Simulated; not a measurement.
C₂H₄BNO: several calculations on one system

Part 1: Relaxation

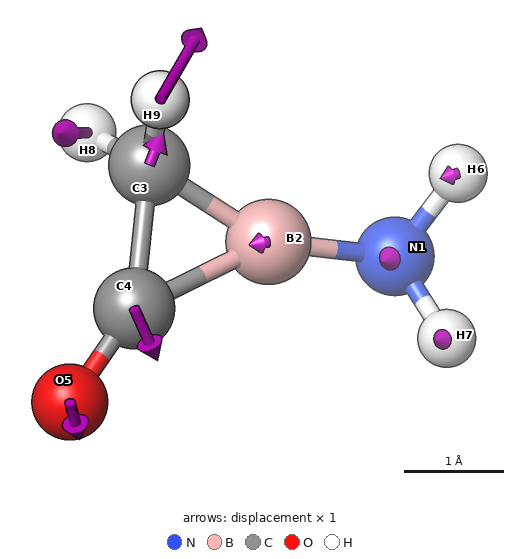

A relaxation of C2H4BNO. The starting structure is drawn; purple arrows show the displacements, at their true length. The two geometries are superimposed by the best rigid fit.

A ball-and-stick model, seen at a tilt.

The run was meant to prepare an end point of a later path (torsion) calculation, from a guessed geometry; whether the relaxed structure still is that end point isn't judged here.

Method: RKS BLYP/6-31G*. Set-up: no spin polarisation; force threshold 0.015 eV/Å; at most 40 steps.

> Which element moves most?

Hydrogen: up to 1.32 Å, against 0.68 Å for carbon.

> Describe the change and its energy.

H9 moves most after the best rigid fit: 1.32 Å. Largest moves by element: H 1.32 Å, C 0.68 Å, O 0.54 Å, N 0.31 Å, B 0.23 Å. Among the contacts that change: C3–C4 1.509 → 2.359 Å, B2–C4 1.696 → 1.524 Å, C3–H9 1.177 → 1.100 Å, N1–H6 1.082 → 1.021 Å. Bonds break, among them: C3–C4 (1.51 → 2.36 Å). Bond angles that change, for instance: C3–B2–C4 56.2° → 103.5°, N1–B2–C4 150.8° → 122.6°, B2–C4–O5 150.9° → 172.4°. The energy falls by 1.791 eV in 33 accepted moves (34 points after the start). Largest force component: 3.7 eV/Å at the start, 0.0089 eV/Å at the end. The line search rejected the trial step at point 30 of the run, counted from 0. The run took 98 s on 1 thread of Arm Neoverse V1, on a shared host, peak memory 0.14 GiB.

Part 2: Relaxation

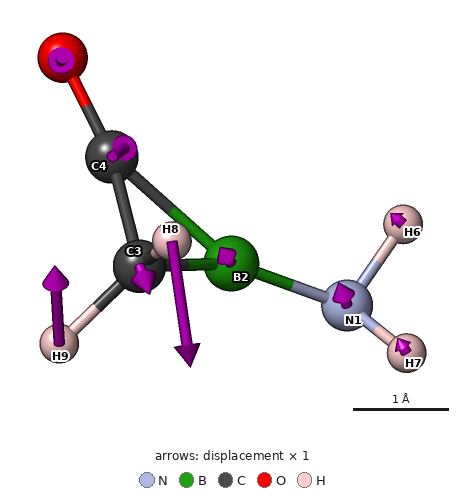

This is a relaxation of C2H4BNO. The starting structure is drawn; purple arrows show the displacements, at their true length. The two geometries are superimposed by the best rigid fit.

Style: ball-and-stick. Shown from a free direction.

The run was meant to prepare an end point of a later path (torsion) calculation, from a guessed geometry; whether the relaxed structure still is that end point isn't judged here.

Method: RKS BLYP/6-31G* in the program.

The input:
```yaml
crystal:
  periodic: [false, false, false]
  atoms:
    - { symbol: "N", position_ang: [-0.9849, 1.3073, -0.7176] }
    - { symbol: B, position_ang: [-0.1954, 0.2179, -0.1654] }
    - { symbol: C, position_ang: [0.90967, -0.7654, -0.23549] }
    - { symbol: C, position_ang: [0.31688, -0.71935, 1.15144] }
    - { symbol: O, position_ang: [0.34598, -0.9444, 2.32647] }
    - { symbol: H, position_ang: [-1.0796, 2.1052, 0.0075] }
    - { symbol: H, position_ang: [-0.4673, 1.7599, -1.5227] }
    - { symbol: H, position_ang: [1.89154, -0.40364, -0.32291] }
    - { symbol: H, position_ang: [0.63194, -1.78505, -0.75367] }
basis:
  gaussian: { orbitals: "6-31G*" }
hamiltonian:
  xc: blyp
relax:
  f_tol: 0.015
  max_steps: 40
```

Run as
```bash
dft run input.yaml --threads 1 --pin off --max-ram 2048MiB --backend cpu --events-out ev --progress --plain --runs-dir out
```

Q: Atoms of which element are displaced furthest, and by how much?

A: Hydrogen: up to 1.35 Å, against 0.62 Å for carbon.

Q: Describe the change and its energy.

A: H8 moves most after the best rigid fit: 1.35 Å. Largest moves by element: H 1.35 Å, C 0.62 Å, O 0.57 Å, N 0.31 Å, B 0.27 Å. Among the contacts that change: C3–C4 1.509 → 2.359 Å, B2–C4 1.696 → 1.524 Å, C3–H9 1.177 → 1.094 Å, N1–H6 1.082 → 1.021 Å. Bonds break, among them: C3–C4 (1.51 → 2.36 Å). Among the angles between lasting bonds that change: C3–B2–C4 56.2° → 103.5°, N1–B2–C4 150.8° → 122.6°, B2–C4–O5 150.9° → 172.4°. The energy falls by 1.806 eV in 33 accepted moves (34 points after the start). The largest force component goes from 4.1 to 0.0043 eV/Å. The line search rejected the trial step at point 13 of the run, counted from 0.

Part 3: Path

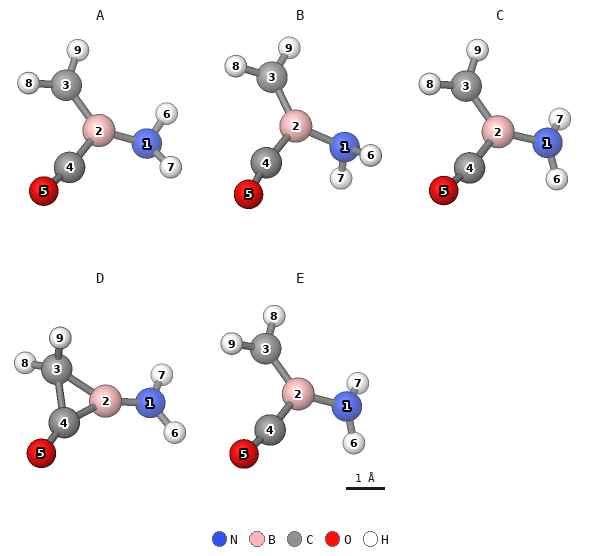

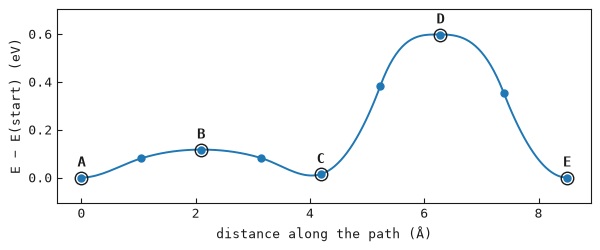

A search for the minimum-energy path of C$_{2}$H$_{4}$BNO by the nudged elastic band. Images are numbered from 0 (start) to 8 (end). Frames A to E are images 0, 2, 4, 6, 8. The picture is a ball-and-stick view, seen at a tilt.

The calculation used RKS BLYP/6-31G*. Set-up: 7 movable images; climbing image; force threshold 0.05 eV/Å; iteration limit 60; starting path through a guess of the saddle point.

**Describe the mechanism and the energy profile.**

The two ends have the same energy, and the highest point, image 6, lies 0.60 eV above the start. The profile has 2 maxima (images 2, 6) with a dip at image 4 (+0.01 eV), so the process runs in steps. The path has more than one stage, and so few images may leave a stage unresolved. No bond forms or breaks between the ends. Bond angles that change up to the highest image, for instance: C3–B2–C4 103.5° → 59.3°, N1–B2–C4 122.6° → 154.6°. The band converged in 27 iterations. The largest component of the band force went from 79 to 0.04 eV/Å. The climbing image converged on the top of the path. Its vibrational analysis gives one imaginary mode (113i cm⁻¹), as a transition state must have.
